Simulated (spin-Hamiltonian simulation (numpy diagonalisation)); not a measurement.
# Simulated EPR of an aluminium centre

This powder spectrum is simulated, not measured: a spin Hamiltonian for a spin-1/2 centre with an aluminium nucleus with chosen parameters was diagonalised for many field directions at 9.3 GHz.

```
                    parameter                                                                 value
              electron spin S                                                                   1/2
              g along x, y, z                                                2.0266, 2.0113, 2.0072
  A(²⁷Al) along x, y, z (MHz)                                                      73.7, 73.7, 76.9
                     isotopes                                                               natural
           neighbouring atoms  4 × Si, 5.36 MHz (isotropic) and a dipolar part of 0.190 MHz to ²⁹Si
    microwave frequency (GHz)                                                                   9.3
line width, peak to peak (mT)                                                                  0.11
```

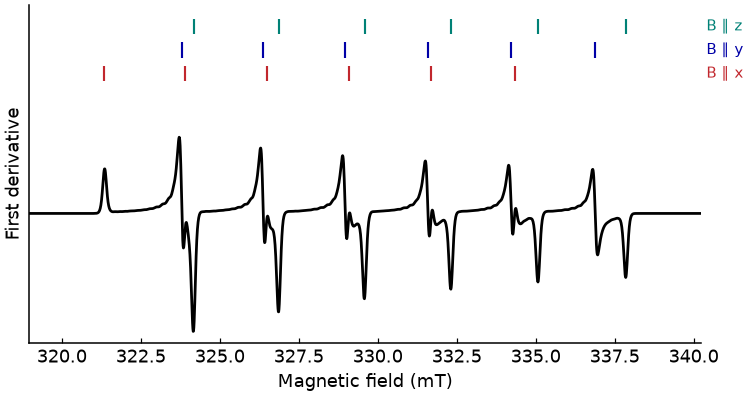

The marks above the curve show where single crystallites absorb with the field along the named axis, the nucleus included. The ²⁷Al nucleus (spin 5/2) splits the signal into six. With the field along z the lines run from 324.2 to 337.9 mT in steps of 2.74 mT on average, which is |A| = 76.9 MHz at g = 2.007. Only 4.7 % of Si atoms are ²⁹Si, so the four neighbouring Si atoms add no more than weak satellites.
